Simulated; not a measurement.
Single-point calculation of MoW

- system: MoW (P2₁3, 8 atoms in the cell)
- method: DFT PBE, scalar-relativistic, plane waves, PAW, no spin polarisation

The structure was made by swapping elements on the sites of another compound; it need not be a known phase. It belongs to a series of runs on one base structure; here: FeSi (B20) type (P2_13, No. 198). Figures and captions count atoms from 1; the log counts them from 0 in places.

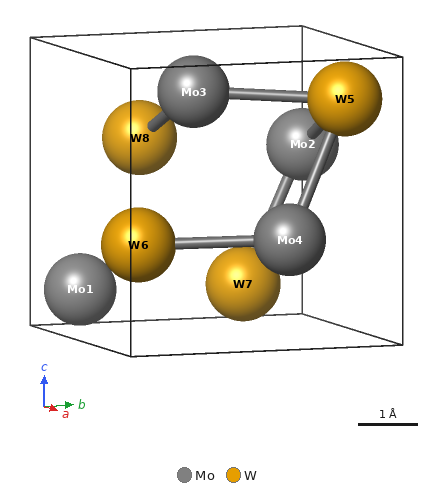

**Figure 1.** The input geometry (ball-and-stick view of the cell of the calculation, seen slightly off an axis; atoms are numbered from 1 in the order of the input).

## Input
```yaml
crystal:
  lattice:
    - [4.956543095, 0.0, 0.0]
    - [0.0, 4.956543095, 0.0]
    - [0.0, 0.0, 4.956543095]
  atoms:
    - { symbol: Mo, position: [0.134, 0.134, 0.134] }
    - { symbol: Mo, position: [0.366, 0.866, 0.634] }
    - { symbol: Mo, position: [0.634, 0.366, 0.866] }
    - { symbol: Mo, position: [0.866, 0.634, 0.366] }
    - { symbol: W, position: [0.8445, 0.8445, 0.8445] }
    - { symbol: W, position: [0.6555, 0.1555, 0.3445] }
    - { symbol: W, position: [0.3445, 0.6555, 0.1555] }
    - { symbol: W, position: [0.1555, 0.3445, 0.6555] }
basis:
  ecutwfc: 420
kpoints:
  mp_grid: { grid: [4, 4, 4] }
hamiltonian:
  xc: pbe
scf:
  occupations: { method: gaussian, width: 0.1 }
  lower_state_search: "off"
output:
  forces: true
  stress: true
  eigenvalues: true
```

Run as:
```bash
dft run input.yaml --threads 1 --pin off --max-ram 2560MiB --backend cpu --events-out ev --progress --plain --runs-dir out
```

## Output
```
Engine: dft, x86_64-unknown-linux-gnu
Pseudopotentials: kind: paw
Pseudopotential: Mo, paw, valence charge 14, recommended cutoff 420 eV (normal), Mo.paw
Pseudopotential: W, paw, valence charge 14, recommended cutoff 420 eV (normal), W.paw
Functional definition: PBE
  parameter kappa = 0.804
  parameter beta = 0.06672455060314922
  exchange = pbe_x(kappa = kappa, mu = beta*pi^2/3)
  correlation = pbe_c(beta = beta)
Crystal: 8 atoms, lattice volume = 121.769 Å³
Basis set: ecut = 420 eV, 2373 PW (Γ), exchange–correlation on 72×72×72 points (8 copies of the dense FFT grid, shifted against one another)
Bands: 68, of which v1, the nominal top of the filled ones, is band 56 counted from 1 (55 counted from 0)
Symmetry: 12 space group operations
Space group: P213 (ITA 198), of the structure as read, at distance tolerance 5.0e-5 Å
k-points: 11 of 64 (time reversal used)
Non-local potential: Mo, projectors of the file, l = 0: 3, l = 1: 2, l = 2: 2, l = 3: 1
Non-local potential: W, projectors of the file, l = 0: 3, l = 1: 2, l = 2: 2, l = 3: 1
PAW form: soft (Blöchl's): semilocal exchange-correlation on the pseudo side does not see the compensation charge
PAW one-centre angular grid: Mo, 590 points (default); XC on 64 Gauss nodes
PAW one-centre angular grid: W, 590 points (default); XC on 64 Gauss nodes
Initial density: superposition of atomic densities (neutral atoms: chi_scale 0, normalization atom), corrected by the library's trained network
Initial wavefunctions: pseudopotential atomic-orbital guess
Functional: x = pbe(κ = 0.804, μ = 0.2195149727645171), c = pbe(β = 0.06672455060314922)
SCF iter   1: F=—  HF=-61358.921910 eV  |F-HF|=—  |Δ(HF+E_count)|=         —  Δρ=7.25e-3  dr2=5.08e-2  ethr=1.77e-3  ⟨swp⟩=4.4  Hψ=2823  notcnv=0
preconditioner: auto → Kerker (q_TF=auto, 2.691 Å⁻¹)  [metal: Δε(μ)=0.044 eV  Ē_g=4.745 eV  σ=0.100 eV  W_gap=0.23  n_scr=32 (ndim 8)  ℏωp=23.3 eV  f_vac=0.000  D(μ)=6.51/eV (n_scr^D=80)]
SCF iter   2: F=—  HF=-61358.915296 eV  |F-HF|=—  |Δ(HF+E_count)|=   6.61e-3  Δρ=4.11e-3  dr2=1.54e-2  ethr=4.54e-5  ⟨swp⟩=1.0  Hψ=869  notcnv=0
SCF iter   3: F=—  HF=-61358.912825 eV  |F-HF|=—  |Δ(HF+E_count)|=   2.47e-3  Δρ=5.65e-4  dr2=2.69e-4  ethr=1.38e-5  ⟨swp⟩=2.0  Hψ=948  notcnv=0
SCF iter   4: F=—  HF=-61358.912786 eV  |F-HF|=—  |Δ(HF+E_count)|=   3.93e-5  Δρ=7.81e-5  dr2=3.96e-6  ethr=2.40e-7  ⟨swp⟩=2.0  Hψ=950  notcnv=0
SCF iter   5: F=—  HF=-61358.912762 eV  |F-HF|=—  |Δ(HF+E_count)|=   2.34e-5  Δρ=1.42e-5  dr2=1.84e-7  ethr=3.53e-9  ⟨swp⟩=2.1  Hψ=1203  notcnv=0
SCF iter   6: F=-61358.912762 eV  HF=-61358.912762 eV  |F-HF|=2.58e-9  |Δ(HF+E_count)|=   1.29e-8  Δρ=2.68e-6  dr2=8.19e-9  ethr=8.93e-11  ⟨swp⟩=8.1  Hψ=2799  notcnv=0
SCF 1 converged in 6 iterations: F = -61358.912762 eV  dr2 = 8.19e-9
  greatest PAW one-centre occupation: 1.000 electrons in one spin orbital (limit 2), on the W atom at site 7 (counted from 0), in its partial waves of l = 0
SCF converged after 6 iterations
Free energy (F): -61358.912762 eV
Harris-Foulkes:  -61358.912762 eV  (|F-HF|=2.58e-9)
Internal energy: -61358.879327 eV  (E = F + TS)
E sigma→0 (E₀):  -61358.896045 eV
Entropy (-TS):   -0.033435 eV (-4.179 meV/atom)
Fermi energy:    22.345412 eV
--- Per-component energies (eV) ---
  E_band       = -444.914427
  E_kinetic    = 3593.917614
  E_local      = -5522.949060  (includes V_loc(G=0)·N_el)
  E_nonlocal   = 583.481857
  E_hartree    = 1931.752743
  E_xc         = -1809.317835
  E_vxc        = -1881.637304  (∫ρ·V_xc dr)
  E_paw        = -47059.588369  (= ΣΔE_a)
  E_vpaw       = -1081.234045  (= ΣTr[D̂ρ^β])
  E_aug_tail   = -0.000059  (compensation charges beyond the density's cutoff)
  E_ewald      = -13076.176218
  E_smearing   = -0.033435  (= −TS)
  E_closure    = 0.000000  (closes the sum)
  Σ components = -61358.912762   (vs F -61358.912762, Δ=0.00e0)
--- Forces (eV/Å), atoms counted from 1 ---
  atom   1  Mo     1.32852908     1.32852908     1.32852908
  atom   2  Mo    -1.32852908    -1.32852908     1.32852908
  atom   3  Mo     1.32852908    -1.32852908    -1.32852908
  atom   4  Mo    -1.32852908     1.32852908    -1.32852908
  atom   5  W      0.28464742     0.28464742     0.28464742
  atom   6  W     -0.28464742    -0.28464742     0.28464742
  atom   7  W      0.28464742    -0.28464742    -0.28464742
  atom   8  W     -0.28464742     0.28464742    -0.28464742
  max |Σ_I F_I| component: 1.11e-16 eV/Å
--- Stress (GPa, compression-positive) ---
       26.021061       0.000000       0.000000
        0.000000      26.021061       0.000000
        0.000000       0.000000      26.021061
  P = ⅓ Tr σ = 26.0211 GPa (260.211 kbar)
--- Band table (eV; the first three rows and the last of 11) ---
  k-point 0: bands = ["-51.1627", "-51.1320", "-51.1320", "-51.1320", "-38.1178", "-38.0576", "-38.0576", "-38.0576", "-15.7917", "-15.7917", "-15.7917", "-15.6234", "-15.6234", "-15.6234", "-15.4777", "-15.4777", "-15.4274", "-15.3948", "-15.3948", "-15.3948", "-12.3258", "-12.3258", "-12.3258", "-12.2428", "-12.2428", "-12.2428", "-12.1651", "-12.1162", "-12.1162", "-11.9581", "-11.9581", "-11.9581", "14.1505", "17.6492", "17.6492", "17.6492", "18.5634", "18.5634", "18.5634", "18.7826", "18.7826", "18.7826", "19.5131", "19.5131", "19.5131", "19.9758", "19.9758", "20.6012", "21.0867", "21.0867", "21.0867", "21.1565", "21.6458", "21.6458", "21.6458", "22.2103", "22.2103", "22.5587", "22.5587", "22.5587", "23.8468", "23.8468", "23.8468", "24.5686", "24.5686", "24.5686", "24.6812", "24.6812"]
  k-point 1: bands = ["-51.1591", "-51.1399", "-51.1310", "-51.1287", "-38.1123", "-38.0760", "-38.0550", "-38.0488", "-15.8156", "-15.8051", "-15.7394", "-15.6608", "-15.6563", "-15.5325", "-15.4803", "-15.4745", "-15.4266", "-15.4057", "-15.3874", "-15.3722", "-12.3687", "-12.3437", "-12.3154", "-12.2328", "-12.2300", "-12.1938", "-12.1721", "-12.1165", "-12.0947", "-12.0218", "-11.9834", "-11.9767", "14.7278", "17.2001", "17.3784", "17.8870", "17.9710", "18.1252", "18.3841", "18.6767", "18.8806", "18.9355", "19.1561", "19.3144", "19.7511", "20.2304", "20.3461", "20.5482", "20.7118", "20.9112", "20.9420", "21.5012", "21.7347", "21.8509", "22.0365", "22.2943", "22.5608", "22.5836", "22.8067", "22.9256", "23.0980", "23.6550", "23.9607", "24.4283", "24.5466", "25.0136", "25.1118", "25.5783"]
  k-point 2: bands = ["-51.1502", "-51.1502", "-51.1291", "-51.1291", "-38.0969", "-38.0969", "-38.0498", "-38.0498", "-15.8270", "-15.8270", "-15.6903", "-15.6903", "-15.5846", "-15.5846", "-15.4726", "-15.4726", "-15.3960", "-15.3960", "-15.3791", "-15.3791", "-12.3600", "-12.3600", "-12.2990", "-12.2990", "-12.1839", "-12.1839", "-12.1439", "-12.1439", "-12.0522", "-12.0522", "-12.0221", "-12.0221", "16.1265", "16.1265", "17.1264", "17.1264", "18.0658", "18.0658", "18.3024", "18.3024", "19.1939", "19.1939", "19.4136", "19.4136", "19.9420", "19.9420", "20.2939", "20.2939", "20.7732", "20.7732", "21.0650", "21.0650", "21.2191", "21.2191", "22.1880", "22.1880", "23.2978", "23.2978", "23.4655", "23.4655", "23.5116", "23.5116", "23.9642", "23.9642", "24.8200", "24.8200", "25.7553", "25.7553"]
  k-point 10: bands = ["-51.1395", "-51.1395", "-51.1395", "-51.1395", "-38.0747", "-38.0747", "-38.0747", "-38.0747", "-15.7153", "-15.7153", "-15.7153", "-15.7153", "-15.5409", "-15.5409", "-15.5409", "-15.5409", "-15.3626", "-15.3626", "-15.3626", "-15.3626", "-12.3949", "-12.3949", "-12.3949", "-12.3949", "-12.1187", "-12.1187", "-12.1187", "-12.1187", "-12.0867", "-12.0867", "-12.0867", "-12.0867", "17.5034", "17.5034", "17.5034", "17.5034", "17.8855", "17.8855", "17.8855", "17.8855", "18.3100", "18.3100", "18.3100", "18.3100", "20.2713", "20.2713", "20.2713", "20.2713", "20.7961", "20.7961", "20.7961", "20.7961", "20.9004", "20.9004", "20.9004", "20.9004", "23.9869", "23.9869", "23.9869", "23.9869", "25.1986", "25.1986", "25.1986", "25.1986", "26.0805", "26.0805", "26.0805", "26.0805"]
```

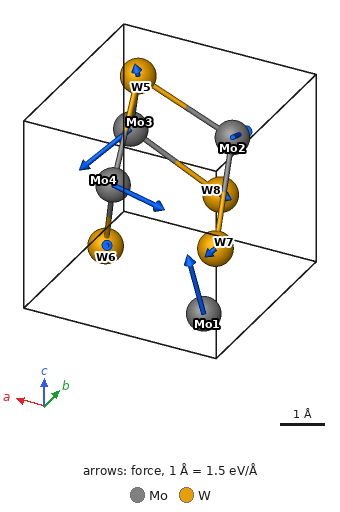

**Figure 2.** Forces on the atoms as blue arrows (ball-and-stick view of the cell of the calculation, seen at an oblique angle; atoms are numbered from 1 in the order of the input). The largest act on all 4 Mo atoms (2.30 eV/Å). The geometry is not a stationary point of this energy.

## Results in brief

| quantity | value |
| --- | --- |
| outcome | converged |
| space group (tolerance 0.01 Å) | P2₁3 (198) |
| electrons treated | 112 |
| free energy | −61358.9128 eV |
| Fermi energy | 22.345 eV |
| gap on the k-point mesh | none (metallic) |
| pressure | 26.02 GPa |
| largest force (length of the vector) | 2.301 eV/Å |
| hardware | 1 thread of INTEL XEON PLATINUM @ 2.30GHz (Emerald Rapids), 24 GiB of memory available, shared host |
| wall time | 3.7 s |
| peak memory | 0.42 GiB |

## Notes

Spin–orbit coupling is left out, which matters for W. The cell is under a pressure of 26 GPa at this level, so it is not at its equilibrium volume.
